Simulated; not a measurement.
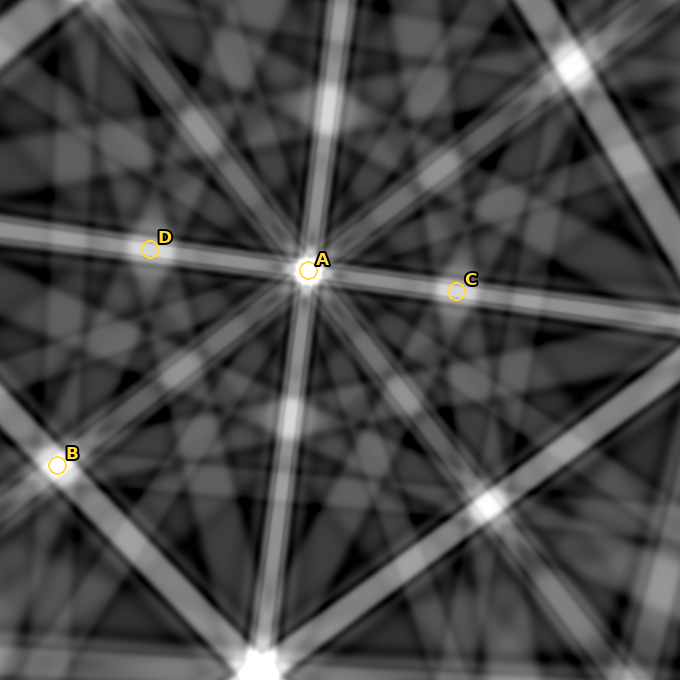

Simulated Kikuchi (electron backscatter) pattern at 15 kV: kinematic bands of width 2θ(Bragg) in gnomonic projection, seen from the camera side; the frame spans ±37° from its centre. Crystal: CmSi₃, space group Pm-3m (No. 221), a = 4.16 Å. Structure: the input geometry of an electronic-structure calculation (not necessarily at equilibrium); the starting structure was generated, so it need not be a known form of this composition.

```csv
atom,site,symmetry,x,y,z
Cm,1a,m-3m,0.0000,0.0000,0.0000
Si,3c,4/mm.m,0.0000,0.5000,0.5000
```

Pole A is [001] and pole B is [1-12].

Q: Index the poles C and D.

A: C is [013], 18.4° from A and 49.8° from B. D is [0-13], 18.4° from A and 25.4° from B.

Q: Which band joins A and B, and how wide is it?

A: It comes from the planes common to both zones. The strongest order is 2 2 0 with d = 1.469 Å, so the band is 2θ = 3.9° wide (λ = 0.0994 Å). Other orders of the same planes (1 1 0) lie on the same centre line with other widths.

The PBE+U single point behind this (4 atoms in its input) took 6.2 s (wall time) on 4 threads (processor not recorded). The program was a development build.
